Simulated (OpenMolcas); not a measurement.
**MP2/MINI run of C2H3AlO (SMILES C#[C][AlH][OH])**

Wanted: energy and forces of C2H3AlO. 

The calculation is run with OpenMolcas 26.06.

### Step 1. The system as given

The species is C2H3AlO (7 atoms), typed as a singlet with charge 0. As SMILES, `C#[C][AlH][OH]`. Geometry: a GFN2-xTB relaxation, a rough one for these elements and not checked as a minimum.

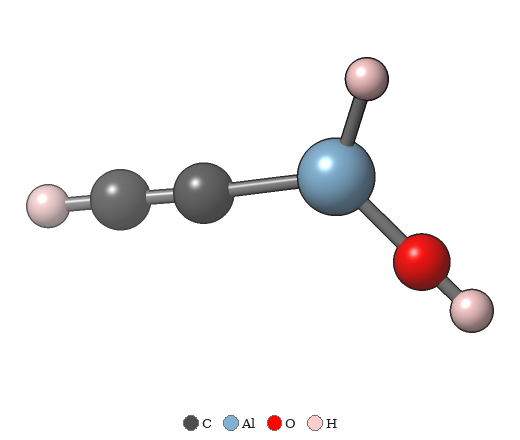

Viewed from a chosen angle; carbon dark grey, aluminium light blue, oxygen red, hydrogen pink.

### Step 2. Energy and gradient at MP2/MINI

run.input reads:

```
* C2H3AlO MP2
>>> EXPORT MOLCAS_PRINT=2

&GATEWAY
 BasLib=$CurrDir
 Coord
 7
 angstrom
 C       -2.013920      -1.098860      -0.221440
 C       -1.012030      -0.450570      -0.017470
 Al       0.555700       0.635130       0.371510
 O        2.012610       0.465680      -0.361140
 H       -2.882260      -1.670310      -0.404150
 H        0.482580       1.741930       1.413510
 H        2.857310       0.376990      -0.780830
 Basis=MINI
 Group=NoSym

&SEWARD

&SCF
 Iterations=69
 Core
 PrOrbitals=1 2

&MBPT2
 Frozen=8
 Grdt

&ALASKA
```

The basis set MINI is read from a file made from the Basis Set Exchange's data (not shown).

The run is started by

```sh
$ export MOLCAS_MEM=1860
$ pymolcas run.input > run.log
```

Standard output:

```text
--- Start Module: gateway ---

                                              &GATEWAY

                       available to each process: 1.9 GB of memory, 1 thread

 Basis Set     1 Label: C.MINI
 Basis set is read from library:.
 basistype.tbl is not found

 Basis Set     2 Label: AL.MINI
 Basis set is read from library:.
 basistype.tbl is not found

 Basis Set     3 Label: O.MINI
 Basis set is read from library:.
 basistype.tbl is not found

 Basis Set     4 Label: H.MINI
 Basis set is read from library:.
 basistype.tbl is not found

++    Symmetry information:
      ---------------------

                    Character Table for C1

                             E
                    a        1  x, y, xy, Rz, z, xz, Ry, yz, Rx, I
--

++    Basis set information:
      ----------------------

      Basis set label: C.MINI.........

      Electronic valence basis set:
      ------------------
      Associated Effective Charge   6.000000 au
      Associated Actual Charge      6.000000 au
      Nuclear Model: Point charge

      Shell  nPrim  nBasis  Cartesian Spherical Contaminant
         s       6       2        X
         p       3       1        X

      Basis set label: AL.MINI.........

[... 185 lines left out ...]
++ Convergence information
[... 21 lines left out ...]
       Convergence after  15 Iterations
[... 4 lines left out ...]
 *                                                       Final Results                                                       *
[... 102 lines left out ...]
WARNING!
[... 47 lines left out ...]
       SCF energy                           =     -391.7775090644 a.u.
[... 2 lines left out ...]
       Total energy                         =     -391.9569012799 a.u.
[... 9 lines left out ...]
      Dipole Moment (debye):
[... 65 lines left out ...]
                     No automatic utilization of translational and rotational invariance of the energy is employed.

 Conventional ERI gradients!

 **************************************************
 *              Molecular gradients               *
 **************************************************

  Irreducible representation: a
 ------------------------------------------------------------------------------------------
                              X                       Y                       Z
 ------------------------------------------------------------------------------------------
  C1                6.00925498194869E-02    3.88512438776356E-02    1.23349010008760E-02
  C2               -1.51016550305638E-01   -9.58324970064821E-02   -2.91566907572751E-02
  AL3              -9.12303215974308E-03    2.18758125416136E-02    2.41012803909078E-02
  O4                9.43864560243579E-02   -6.41762665533324E-03   -4.36978061017719E-02
  H5                9.25128141802358E-02    6.04677467629720E-02    1.92185405542619E-02
  H6                6.95903577961761E-03   -3.06701043281314E-02   -3.10304365029188E-02
  H7               -9.38112733382732E-02    1.17254248077354E-02    4.82302114159197E-02
 ------------------------------------------------------------------------------------------

--- Stop Module: alaska /rc=_RC_ALL_IS_WELL_ ---

.##################.
.# Happy landing! #.
.##################.

    Timing: Wall=2.15 User=1.66 System=0.43
```

Run time: 2.4 s. Hardware: 1 thread of Intel Xeon Platinum 8488C (Sapphire Rapids), shared host; peak memory 0.37 GiB.

### Step 3. Outcome

Level: MP2/MINI, 8 core orbitals frozen.

| quantity | value |
| --- | --- |
| total energy | -391.95690 Eh |
| dipole moment (mean-field density) | 2.28 D |
| HOMO energy (Hartree–Fock orbitals) | -12.05 eV |
| LUMO energy (Hartree–Fock orbitals) | 1.36 eV |
| HOMO–LUMO gap (Hartree–Fock orbitals) | 13.41 eV |
| correlation energy (8 core orbitals frozen) | -179.4 mEh |
| largest force on an atom | 9.319 eV/Å |

Mulliken charges of the mean-field density run from -0.86 on O4 to +1.45 on Al3. The largest force is 9.32 eV/Å: the shape isn't a stationary point for this species at this level.
